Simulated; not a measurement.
# ZrSn3O8: the cell at several levels of theory, part 3 of 3

The system is ZrSn3O8 in the cubic fluorite host structure, a generated structure that needn't be the ground state.

Plane waves. Earlier steps stand in the parts before.

## (4) Relaxation with PBEsol

It starts from the cell of step 2.

input.yaml

```yaml
crystal:
  lattice:
    - [3.6911051511, -5.1405223456, 0.0]
    - [3.6911051511, 5.1405223456, 0.0]
    - [0.0, 0.0, 3.580161392]
  atoms:
    - { symbol: Sn, position: [0.0, 0.5, 0.0] }
    - { symbol: O, position: [0.3746267071, 0.1256315774, 0.5] }
    - { symbol: O, position: [0.1256315774, 0.3746267071, 0.5] }
    - { symbol: Zr, position: [0.5, 0.5, 0.5] }
    - { symbol: O, position: [0.8742367374, 0.1257632626, 0.0] }
    - { symbol: O, position: [0.6251282828, 0.3748717172, 0.0] }
    - { symbol: Sn, position: [0.0, 0.0, 0.5] }
    - { symbol: O, position: [0.3748717172, 0.6251282828, 0.0] }
    - { symbol: O, position: [0.1257632626, 0.8742367374, 0.0] }
    - { symbol: Sn, position: [0.5, 0.0, 0.0] }
    - { symbol: O, position: [0.8743684226, 0.6253732929, 0.5] }
    - { symbol: O, position: [0.6253732929, 0.8743684226, 0.5] }
kpoints:
  mp_grid: { grid: [4, 4, 6] }
hamiltonian:
  xc: pbesol
scf:
  occupations: { method: fermi_dirac, width: 0.02 }
relax:
  f_tol: 0.005
  cell: {}
```

The log of the run:

```text
Engine: dft, x86_64-unknown-linux-gnu
Pseudopotentials: kind: paw
Pseudopotential: Sn, paw, valence charge 14, recommended cutoff 420 eV (normal), Sn.paw
Pseudopotential: O, paw, valence charge 6, recommended cutoff 420 eV (normal), O.paw
Pseudopotential: Zr, paw, valence charge 12, recommended cutoff 420 eV (normal), Zr.paw
Functional definition: PBEsol
  exchange = pbesol_x
  correlation = pbesol_c
Crystal: 12 atoms, lattice volume = 135.861 Å³
Basis set: ecut = 420 eV, 2627 PW (Γ), exchange–correlation on 90×90×48 points (8 copies of the dense FFT grid, shifted against one another)
Bands: 63, of which v1, the nominal top of the filled ones, is band 51 counted from 1 (50 counted from 0)
Symmetry: 8 space group operations
Space group: Cmmm (ITA 65), of the structure as read, at distance tolerance 5.1e-5 Å
k-points: 28 of 96
Non-local potential: Sn, projectors of the file, l = 0: 2, l = 1: 2, l = 2: 2, l = 3: 2
Non-local potential: O, projectors of the file, l = 0: 2, l = 1: 2, l = 2: 1
Non-local potential: Zr, projectors of the file, l = 0: 3, l = 1: 2, l = 2: 2, l = 3: 2
PAW form: soft (Blöchl's): semilocal exchange-correlation on the pseudo side does not see the compensation charge
PAW frozen core: Sn, regenerated for the run's functional, and the local potential with it (the file was generated under x = pbe(κ = 0.804, μ = 0.2195149727645171), c = pbe(β = 0.06672455060314922))
PAW frozen core: O, regenerated for the run's functional, and the local potential with it (the file was generated under x = pbe(κ = 0.804, μ = 0.2195149727645171), c = pbe(β = 0.06672455060314922))
PAW frozen core: Zr, regenerated for the run's functional, and the local potential with it (the file was generated under x = pbe(κ = 0.804, μ = 0.2195149727645171), c = pbe(β = 0.06672455060314922))
PAW one-centre angular grid: Sn, 590 points (default); XC on 64 Gauss nodes
PAW one-centre angular grid: O, 110 points (default); XC on 64 Gauss nodes
PAW one-centre angular grid: Zr, 590 points (default); XC on 64 Gauss nodes
Initial density: superposition of atomic densities (neutral atoms: chi_scale 0, normalization atom), corrected by the library's trained network
Initial wavefunctions: pseudopotential atomic-orbital guess
Functional: x = pbesol(κ = 0.804, μ = 0.12345679012345678), c = pbesol(β = 0.046)
SCF iter   1: F=—  HF=-26467.920941 eV  |F-HF|=—  |Δ(HF+E_count)|=         —  Δρ=1.36e-2  dr2=1.83e-1  ethr=1.77e-3  ⟨swp⟩=6.0  Hψ=6794  notcnv=0
preconditioner: auto → Resta (q_TF=auto, 2.601 Å⁻¹)  ε∞=4.2  [insulator: Δε(μ)=0.599 eV  Ē_g=17.681 eV  σ=0.020 eV  W_gap=1.00  n_scr=36 (ndim 8)  ℏωp=31.9 eV  f_vac=0.035  D(μ)=0.00/eV (n_scr^D=0)  ε∞_Penn≈4.2]
SCF iter   2: F=—  HF=-26467.870906 eV  |F-HF|=—  |Δ(HF+E_count)|=   5.00e-2  Δρ=2.97e-3  dr2=9.53e-3  ethr=1.79e-4  ⟨swp⟩=2.0  Hψ=2794  notcnv=0  defer=196
SCF iter   3: F=—  HF=-26467.869013 eV  |F-HF|=—  |Δ(HF+E_count)|=   1.89e-3  Δρ=1.44e-3  dr2=2.03e-3  ethr=9.35e-6  ⟨swp⟩=2.1  Hψ=3009  notcnv=0  defer=196
SCF iter   4: F=—  HF=-26467.869038 eV  |F-HF|=—  |Δ(HF+E_count)|=   2.50e-5  Δρ=5.54e-4  dr2=3.34e-4  ethr=1.99e-6  ⟨swp⟩=3.0  Hψ=3071  notcnv=0  defer=196
SCF iter   5: F=—  HF=-26467.868684 eV  |F-HF|=—  |Δ(HF+E_count)|=   3.54e-4  Δρ=2.83e-4  dr2=9.36e-5  ethr=3.27e-7  ⟨swp⟩=2.0  Hψ=2422  notcnv=0  defer=196
SCF iter   6: F=—  HF=-26467.868872 eV  |F-HF|=—  |Δ(HF+E_count)|=   1.88e-4  Δρ=7.57e-5  dr2=7.24e-6  ethr=9.18e-8  ⟨swp⟩=2.0  Hψ=2127  notcnv=0  defer=196
SCF iter   7: F=—  HF=-26467.868875 eV  |F-HF|=—  |Δ(HF+E_count)|=   3.42e-6  Δρ=4.68e-5  dr2=2.82e-6  ethr=7.10e-9  ⟨swp⟩=2.0  Hψ=2380  notcnv=0  defer=196
SCF iter   8: F=—  HF=-26467.868875 eV  |F-HF|=—  |Δ(HF+E_count)|=   6.20e-8  Δρ=1.09e-5  dr2=2.10e-7  ethr=2.76e-9  ⟨swp⟩=2.0  Hψ=2375  notcnv=0  defer=196
SCF iter   9: F=-26467.868875 eV  HF=-26467.868875 eV  |F-HF|=2.12e-8  |Δ(HF+E_count)|=   1.99e-7  Δρ=2.83e-6  dr2=1.49e-8  ethr=9.80e-11  ⟨swp⟩=5.0  Hψ=5752  notcnv=0
SCF 1 converged in 9 iterations: F = -26467.868875 eV  dr2 = 1.49e-8
relax step   1: F+E_penalty+E_count = -26467.86887543 eV  Δ(F+E_penalty+E_count) = +0.000e0 eV  max|allowed force component| = 2.223e-2 eV/Å  Δτ_max = 0.0000 Å  P = -6.729 GPa  Ω = 135.861 Å³  (9 SCF iters, dr2 threshold 1.00e-7 eV, accepted)
Crystal: 12 atoms, lattice volume = 130.977 Å³
Basis set: ecut = 420 eV, 2527 PW (Γ), exchange–correlation on 90×90×48 points (8 copies of the dense FFT grid, shifted against one another)
Initial density: handed on by an earlier stage of this run
Initial wavefunctions: those handed on with the density
iter 1 solved again at ethr=6.01e-5 eV; its pass at ethr=3.10e-3 eV (dr2=6.13e-2 eV) is discarded
SCF iter   1: F=—  HF=-26468.006529 eV  |F-HF|=—  |Δ(HF+E_count)|=         —  Δρ=6.83e-3  dr2=6.13e-2  ethr=6.01e-5  ⟨swp⟩=3.0  Hψ=7493  notcnv=0
preconditioner: auto → Resta (q_TF=auto, 2.617 Å⁻¹)  ε∞=4.2  [insulator: Δε(μ)=1.010 eV  Ē_g=18.020 eV  σ=0.020 eV  W_gap=1.00  n_scr=36 (ndim 8)  ℏωp=32.4 eV  f_vac=0.029  D(μ)=0.00/eV (n_scr^D=0)  ε∞_Penn≈4.2]
SCF iter   2: F=—  HF=-26467.990204 eV  |F-HF|=—  |Δ(HF+E_count)|=   1.63e-2  Δρ=1.98e-3  dr2=7.24e-3  ethr=6.01e-5  ⟨swp⟩=3.6  Hψ=2844  notcnv=0
SCF iter   3: F=—  HF=-26467.988587 eV  |F-HF|=—  |Δ(HF+E_count)|=   1.62e-3  Δρ=9.27e-4  dr2=1.63e-3  ethr=7.10e-6  ⟨swp⟩=2.8  Hψ=3286  notcnv=0  defer=147
SCF iter   4: F=—  HF=-26467.988765 eV  |F-HF|=—  |Δ(HF+E_count)|=   1.77e-4  Δρ=4.98e-4  dr2=3.36e-4  ethr=1.60e-6  ⟨swp⟩=2.1  Hψ=2172  notcnv=0  defer=147
SCF iter   5: F=—  HF=-26467.988681 eV  |F-HF|=—  |Δ(HF+E_count)|=   8.32e-5  Δρ=2.62e-4  dr2=9.34e-5  ethr=3.29e-7  ⟨swp⟩=2.0  Hψ=2405  notcnv=0  defer=147
SCF iter   6: F=—  HF=-26467.988704 eV  |F-HF|=—  |Δ(HF+E_count)|=   2.24e-5  Δρ=6.79e-5  dr2=6.06e-6  ethr=9.16e-8  ⟨swp⟩=2.0  Hψ=2250  notcnv=0  defer=147
SCF iter   7: F=—  HF=-26467.988710 eV  |F-HF|=—  |Δ(HF+E_count)|=   6.63e-6  Δρ=6.20e-5  dr2=4.27e-6  ethr=1.18e-9  ⟨swp⟩=5.0  Hψ=6251  notcnv=0
SCF iter   8: F=-26467.988710 eV  HF=-26467.988710 eV  |F-HF|=9.52e-8  |Δ(HF+E_count)|=  4.58e-10  Δρ=6.78e-6  dr2=3.34e-8  ethr=1.18e-9  ⟨swp⟩=3.2  Hψ=6415  notcnv=0
SCF 2 converged in 8 iterations: F = -26467.988710 eV  dr2 = 3.34e-8
relax step   2: F+E_penalty+E_count = -26467.98871043 eV  Δ(F+E_penalty+E_count) = -1.198e-1 eV  max|allowed force component| = 6.772e-2 eV/Å  Δτ_max = 0.0025 Å  P = +1.060 GPa  Ω = 130.977 Å³  energy of the carried Pulay correction = +2.981e-2 eV  (8 SCF iters, dr2 threshold 1.20e-6 eV, accepted)
Crystal: 12 atoms, lattice volume = 131.590 Å³
Basis set: ecut = 420 eV, 2535 PW (Γ), exchange–correlation on 90×90×48 points (8 copies of the dense FFT grid, shifted against one another)
iter 1 solved again at ethr=1.74e-6 eV; its pass at ethr=3.10e-3 eV (dr2=1.78e-3 eV) is discarded
SCF iter   1: F=—  HF=-26467.987955 eV  |F-HF|=—  |Δ(HF+E_count)|=         —  Δρ=9.63e-4  dr2=1.81e-3  ethr=1.74e-6  ⟨swp⟩=2.6  Hψ=7138  notcnv=0
preconditioner: auto → Resta (q_TF=auto, 2.615 Å⁻¹)  ε∞=4.2  [insulator: Δε(μ)=0.919 eV  Ē_g=17.984 eV  σ=0.020 eV  W_gap=1.00  n_scr=36 (ndim 8)  ℏωp=32.4 eV  f_vac=0.034  D(μ)=0.00/eV (n_scr^D=0)  ε∞_Penn≈4.2]
SCF iter   2: F=—  HF=-26467.987786 eV  |F-HF|=—  |Δ(HF+E_count)|=   1.68e-4  Δρ=3.61e-4  dr2=2.65e-4  ethr=1.74e-6  ⟨swp⟩=2.1  Hψ=2371  notcnv=0
SCF iter   3: F=—  HF=-26467.987616 eV  |F-HF|=—  |Δ(HF+E_count)|=   1.70e-4  Δρ=1.76e-4  dr2=6.00e-5  ethr=2.59e-7  ⟨swp⟩=2.1  Hψ=2354  notcnv=0
SCF iter   4: F=—  HF=-26467.987609 eV  |F-HF|=—  |Δ(HF+E_count)|=   7.03e-6  Δρ=7.18e-5  dr2=6.62e-6  ethr=5.88e-8  ⟨swp⟩=2.0  Hψ=2258  notcnv=0
SCF iter   5: F=—  HF=-26467.987611 eV  |F-HF|=—  |Δ(HF+E_count)|=   1.20e-6  Δρ=3.67e-5  dr2=1.76e-6  ethr=1.18e-9  ⟨swp⟩=5.0  Hψ=6110  notcnv=0
SCF iter   6: F=-26467.987611 eV  HF=-26467.987611 eV  |F-HF|=5.89e-8  |Δ(HF+E_count)|=   6.32e-7  Δρ=1.55e-5  dr2=2.87e-7  ethr=1.18e-9  ⟨swp⟩=5.0  Hψ=5829  notcnv=0
SCF 3 converged in 6 iterations: F = -26467.987611 eV  dr2 = 2.87e-7
relax step   3: F+E_penalty+E_count = -26467.98761116 eV  Δ(F+E_penalty+E_count) = +1.099e-3 eV  max|allowed force component| = 1.955e-2 eV/Å  Δτ_max = 0.0047 Å  P = -0.048 GPa  Ω = 131.590 Å³  energy of the carried Pulay correction = +2.601e-2 eV  (6 SCF iters, dr2 threshold 1.20e-6 eV, accepted)
[... 8 lines left out ...]
relax step   4: F+E_penalty+E_count = -26467.98778419 eV  Δ(F+E_penalty+E_count) = -1.730e-4 eV  max|allowed force component| = 4.014e-3 eV/Å  Δτ_max = 0.0010 Å  P = -0.010 GPa  Ω = 131.569 Å³  energy of the carried Pulay correction = +2.614e-2 eV  (4 SCF iters, dr2 threshold 2.39e-8 eV, accepted)
[... 10 lines left out ...]
relax step   5: F+E_penalty+E_count = -26467.98784482 eV  Δ(F+E_penalty+E_count) = -6.063e-5 eV  max|allowed force component| = 4.600e-4 eV/Å  Δτ_max = 0.0001 Å  P = -0.002 GPa  Ω = 131.561 Å³  energy of the carried Pulay correction = +2.619e-2 eV  (5 SCF iters, dr2 threshold 1.13e-8 eV, accepted)
[... 11 lines left out ...]
relax step   6: F+E_penalty+E_count = -26467.96546673 eV  Δ(F+E_penalty+E_count) = +2.238e-2 eV  max|allowed force component| = 2.278e-4 eV/Å  Δτ_max = 0.0000 Å  P = -0.258 GPa  Ω = 131.561 Å³  stress off target by 2.77e-1 GPa  SCF on the basis re-selected at this cell (its energy is not comparable with the rows above)  (7 SCF iters)
[... 10 lines left out ...]
relax step   7: F+E_penalty+E_count = -26467.96655945 eV  Δ(F+E_penalty+E_count) = -1.093e-3 eV  max|allowed force component| = 1.292e-3 eV/Å  Δτ_max = 0.0002 Å  P = -0.002 GPa  Ω = 131.408 Å³  energy of the carried Pulay correction = +9.616e-4 eV  (5 SCF iters, dr2 threshold 1.91e-7 eV, accepted)
iter 1 solved again at ethr=1.94e-8 eV; its pass at ethr=3.10e-3 eV (dr2=1.97e-5 eV) is discarded
SCF iter   1: F=—  HF=-26467.965280 eV  |F-HF|=—  |Δ(HF+E_count)|=         —  Δρ=1.93e-5  dr2=1.62e-7  ethr=1.94e-8  ⟨swp⟩=4.0  Hψ=11887  notcnv=0
preconditioner: auto → Resta (q_TF=auto, 2.615 Å⁻¹)  ε∞=4.2  [insulator: Δε(μ)=0.933 eV  Ē_g=17.990 eV  σ=0.020 eV  W_gap=1.00  n_scr=36 (ndim 8)  ℏωp=32.4 eV  f_vac=0.033  D(μ)=0.00/eV (n_scr^D=0)  ε∞_Penn≈4.2]
SCF iter   2: F=—  HF=-26467.965434 eV  |F-HF|=—  |Δ(HF+E_count)|=   1.55e-4  Δρ=9.40e-6  dr2=5.68e-8  ethr=1.59e-10  ⟨swp⟩=2.7  Hψ=3277  notcnv=0
SCF iter   3: F=—  HF=-26467.965434 eV  |F-HF|=—  |Δ(HF+E_count)|=   2.56e-8  Δρ=4.92e-6  dr2=2.02e-8  ethr=5.57e-11  ⟨swp⟩=2.0  Hψ=2281  notcnv=0
SCF iter   4: F=—  HF=-26467.965434 eV  |F-HF|=—  |Δ(HF+E_count)|=   1.87e-8  Δρ=2.49e-6  dr2=6.83e-9  ethr=1.98e-11  ⟨swp⟩=2.0  Hψ=2531  notcnv=0
SCF iter   5: F=—  HF=-26467.965434 eV  |F-HF|=—  |Δ(HF+E_count)|=  2.58e-10  Δρ=8.64e-7  dr2=6.46e-10  ethr=6.70e-12  ⟨swp⟩=2.0  Hψ=2517  notcnv=0
SCF iter   6: F=-26467.965434 eV  HF=-26467.965434 eV  |F-HF|=3.64e-11  |Δ(HF+E_count)|=  6.33e-10  Δρ=2.34e-7  dr2=6.43e-11  ethr=1.00e-12  ⟨swp⟩=3.8  Hψ=6577  notcnv=0
SCF 8 converged in 6 iterations: F = -26467.965434 eV  dr2 = 6.43e-11
relax step   8: F+E_penalty+E_count = -26467.96543445 eV  Δ(F+E_penalty+E_count) = +1.125e-3 eV  max|allowed force component| = 1.278e-3 eV/Å  Δτ_max = 0.0000 Å  P = -0.009 GPa  Ω = 131.408 Å³  stress off target by 2.02e-2 GPa  SCF on the basis re-selected at this cell (its energy is not comparable with the rows above)  (6 SCF iters)
basis re-selected at this cell: Δ(F+E_penalty+E_count) = +1.125e-3 eV, ΔP = -0.007 GPa vs the last step (what re-selecting the basis moved, of the pressure what is left beyond the Pulay correction that the steps carried, after the strain that the cell walked since its last selection, with what the two solves' SCF thresholds leave and, on support functions, any second-order correction that the steps lacked; it is no measure of the basis error at this ecutwfc). This SCF's stress stands 2.02e-2 GPa from its target on what of the cell is left free (relax.cell.stress_tol is 5.00e-2 GPa) and its largest allowed force component is 1.28e-3 eV/Å (relax.f_tol is 5.00e-3 eV/Å): within both
SCF converged after 6 iterations
Free energy (F): -26467.965434 eV
Harris-Foulkes:  -26467.965434 eV  (|F-HF|=3.64e-11)
Internal energy: -26467.965434 eV  (E = F + TS)
E sigma→0 (E₀):  -26467.965434 eV
Fermi energy:    12.093664 eV
--- Per-component energies (eV) ---
  E_band       = -104.331241
  E_kinetic    = 2309.876363
  E_local      = -4734.225344  (includes V_loc(G=0)·N_el)
  E_nonlocal   = 381.486850
  E_hartree    = 2323.192311
  E_xc         = -1876.438707
  E_vxc        = -1226.394599  (∫ρ·V_xc dr)
  E_paw        = -16346.310992  (= ΣΔE_a)
  E_vpaw       = -1481.478601  (= ΣTr[D̂ρ^β])
  E_aug_tail   = 0.019596  (compensation charges beyond the density's cutoff)
  E_ewald      = -8526.868054
  E_core_change = 1.302543  (= ΣΔE_core)
  E_smearing   = -0.000000  (= −TS)
  E_closure    = 0.000000  (closes the sum)
  Σ components = -26467.965434   (vs F -26467.965434, Δ=0.00e0)
--- Forces (eV/Å), atoms counted from 1 ---
  atom   1  Sn    -0.00000000    -0.00000000     0.00000000
  atom   2  O     -0.00065344     0.00073251    -0.00000000
  atom   3  O     -0.00065344    -0.00073251    -0.00000000
  atom   4  Zr    -0.00000000     0.00000000     0.00000000
  atom   5  O     -0.00000000     0.00127844     0.00000000
  atom   6  O     -0.00000000    -0.00005612     0.00000000
  atom   7  Sn    -0.00000000     0.00000000     0.00000000
  atom   8  O      0.00000000     0.00005612     0.00000000
  atom   9  O      0.00000000    -0.00127844     0.00000000
  atom  10  Sn    -0.00000000     0.00000000     0.00000000
  atom  11  O      0.00065344     0.00073251     0.00000000
  atom  12  O      0.00065344    -0.00073251     0.00000000
  max |Σ_I F_I| component: 2.17e-19 eV/Å
--- Stress (GPa, compression-positive) ---
       -0.020207      -0.000000       0.000000
       -0.000000       0.007072       0.000000
        0.000000       0.000000      -0.012540
  P = ⅓ Tr σ = -0.0086 GPa (-0.086 kbar)
--- Band table (eV; the first three rows and the last of 28) ---
  k-point 0: bands = ["-36.3108", "-14.5658", "-14.5129", "-14.3045", "-9.3778", "-9.1865", "-9.1666", "-8.8345", "-8.8312", "-8.8200", "-8.8029", "-8.7654", "-8.7618", "-8.7448", "-8.6914", "-8.6808", "-8.6718", "-8.6643", "-8.6424", "-7.6921", "-6.0255", "-5.4431", "-5.3724", "-5.2662", "-5.0825", "-4.1468", "-4.0120", "3.5656", "5.6799", "6.3318", "6.5034", "7.3825", "7.3890", "7.6628", "7.7606", "7.7671", "7.9844", "8.2095", "8.6651", "8.8216", "9.0231", "9.0503", "9.1506", "9.2141", "9.3456", "10.5530", "10.6196", "10.6582", "11.1948", "11.2671", "11.5227", "12.5580", "14.4111", "15.8741", "16.3863", "16.8314", "18.5835", "18.8923", "18.9443", "19.1191", "19.3313", "19.5459", "19.8586"]
  k-point 1: bands = ["-36.3059", "-14.5338", "-14.5069", "-14.4319", "-9.3089", "-9.1232", "-9.1157", "-8.9170", "-8.8954", "-8.8440", "-8.8130", "-8.7973", "-8.7561", "-8.7529", "-8.7120", "-8.6998", "-8.6877", "-8.6707", "-8.6621", "-7.4953", "-5.7378", "-5.4347", "-5.2999", "-5.1678", "-4.9292", "-4.3908", "-4.0336", "3.6284", "4.9317", "6.2341", "6.5426", "6.7690", "6.8796", "7.1682", "7.7005", "7.7048", "7.8811", "8.3411", "8.4601", "8.5911", "8.6950", "9.6561", "9.8239", "10.0659", "10.1340", "10.1856", "10.3540", "10.4678", "10.9465", "11.0038", "11.4870", "13.5352", "14.8389", "15.7466", "16.2842", "16.9581", "18.3394", "18.8252", "18.8749", "19.1599", "19.3575", "19.5551", "20.0029"]
  k-point 2: bands = ["-36.2961", "-14.6713", "-14.4948", "-14.4684", "-9.1604", "-9.0745", "-9.0701", "-9.0554", "-9.0400", "-8.9790", "-8.7902", "-8.7837", "-8.7405", "-8.7260", "-8.7247", "-8.7139", "-8.7031", "-8.6906", "-8.6600", "-6.9158", "-5.4788", "-5.4169", "-5.0887", "-5.0771", "-4.7672", "-4.6025", "-4.0934", "3.8258", "3.8418", "5.4777", "5.6610", "6.2271", "6.6040", "7.1203", "7.5888", "7.8332", "7.8604", "8.3994", "8.4933", "8.6297", "8.7721", "8.9988", "9.6804", "9.7916", "10.3084", "10.7240", "10.7949", "11.0024", "11.0463", "11.1979", "11.3856", "14.9903", "15.3619", "15.5058", "16.0792", "16.8953", "17.6541", "18.2693", "18.5508", "19.6321", "19.8940", "20.6505", "20.9184"]
  k-point 27: bands = ["-36.2911", "-14.7794", "-14.4880", "-14.4342", "-9.4023", "-9.3127", "-9.2797", "-9.0264", "-8.8080", "-8.7748", "-8.7697", "-8.7521", "-8.7313", "-8.7287", "-8.6968", "-8.6673", "-8.6630", "-8.6528", "-8.6238", "-6.0636", "-5.7858", "-5.5820", "-5.4780", "-4.9414", "-4.9393", "-4.1442", "-4.1312", "3.0189", "4.0113", "5.5475", "6.0337", "6.4084", "6.4621", "6.7441", "7.7871", "7.8222", "7.9421", "8.1634", "8.4615", "8.5247", "8.9336", "9.0698", "9.0843", "9.2040", "9.3445", "10.9063", "11.1006", "11.2361", "11.4189", "11.5115", "11.5311", "13.3235", "14.9861", "16.4404", "16.6862", "17.6977", "18.4641", "18.6026", "19.0064", "19.1156", "19.3214", "19.6488", "20.0360"]
--- Relaxed structure (6 steps of the walk, 6 accepted, 2 SCFs on fresh bases) ---
  F+E_penalty+E_count = -26467.96543445 eV   max|allowed force component| = 1.278e-3 eV/Å   (the final SCF, on the basis selected at the relaxed cell)
  cell:  # Å, volume = 131.4079 Å³
    - [3.646657016611482, -5.083351598919366, 4.512384258726562e-18]
    - [3.646657016611482, 5.083351598919366, 4.512384258726562e-18]
    - [4.376755266413081e-18, -2.3471943409725956e-34, 3.544428932814799]
  atoms:
    - { symbol: Sn, position: [-3.819945406755183e-37, 0.5, 0.0] }
    - { symbol: O, position: [0.37428128415111095, 0.12521321379727235, 0.5] }
    - { symbol: O, position: [0.12521321379727235, 0.37428128415111095, 0.5] }
    - { symbol: Zr, position: [0.5, 0.5, 0.5] }
    - { symbol: O, position: [0.8742032581997696, 0.12579674180023032, 0.0] }
    - { symbol: O, position: [0.6255120995288641, 0.37448790047113595, 0.0] }
    - { symbol: Sn, position: [1.648074626936722e-21, 8.678502662546244e-21, 0.5] }
    - { symbol: O, position: [0.37448790047113595, 0.6255120995288641, 0.0] }
    - { symbol: O, position: [0.12579674180023032, 0.8742032581997696, 0.0] }
    - { symbol: Sn, position: [0.5, -3.819945406755183e-37, 0.0] }
    - { symbol: O, position: [0.8747867862027277, 0.625718715848889, 0.5] }
    - { symbol: O, position: [0.625718715848889, 0.8747867862027277, 0.5] }
```

It took 21 s on 1 × NVIDIA H100 80GB HBM3 with 2 threads of AMD EPYC 7R13 (Zen 3), shared host; peak host memory 1.3 GiB.

Ionic steps:

```
step  energy change (meV/atom)  largest force (eV/Å)  pressure (GPa)  volume (Å³/atom)
   1                       0.0                0.0222           -6.73            11.322
   2                     -10.0                0.0677            1.06            10.915
   3                      -9.9                0.0196           -0.05            10.966
   4                      -9.9                0.0040           -0.01            10.964
   5                      -9.9                0.0005            0.00            10.963
   6                      -8.0                0.0002           -0.26            10.963
   7                      -8.1                0.0013            0.00            10.951
   8                      -8.0                0.0013           -0.01            10.951
```

Steps 6, 8 solve the same cell on a plane-wave basis chosen anew, so the energy can jump there without a move.

The table lists every geometry solved, with passes on a fresh basis, whose energies don't compare exactly with the rows above.

```
                       before   after   change
                a (Å)   7.382   7.293  -1.20 %
                b (Å)  10.281  10.167  -1.11 %
                c (Å)   3.580   3.544  -1.00 %
     volume (Å³/atom)  11.322  10.951  -3.28 %
shortest distance (Å)   2.204   2.184  -0.95 %
          space group    Cmmm    Cmmm     same
```

## (5) The cells side by side

This closing draws on all 3 parts.

| level | a (Å) | b (Å) | c (Å) | volume (Å³/atom) | space group | SCF geometries |
| --- | --- | --- | --- | --- | --- | --- |
| PBE | 7.382 | 10.281 | 3.580 | 11.322 | Cmmm | 15 |
| r2SCAN | 7.261 | 10.154 | 3.550 | 10.907 | Cmmm | 7 |
| PBEsol | 7.293 | 10.167 | 3.544 | 10.951 | Cmmm | 8 |

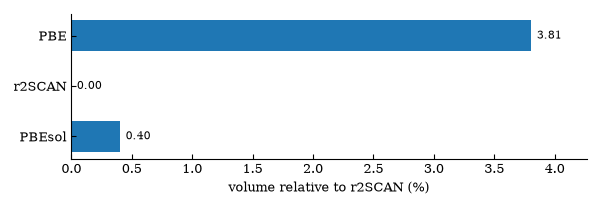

Relaxed volume of each level against r2SCAN.

What this shows: The first relaxation changed the volume by +34.1 % from the start. The volume runs from r2SCAN (least) to PBE (most), a spread of 3.8 %, or 1.3 % in length if all axes shared it alike. The meshes differ: PBE 4×4×8, r2SCAN 4×4×6, PBEsol 4×4×6.
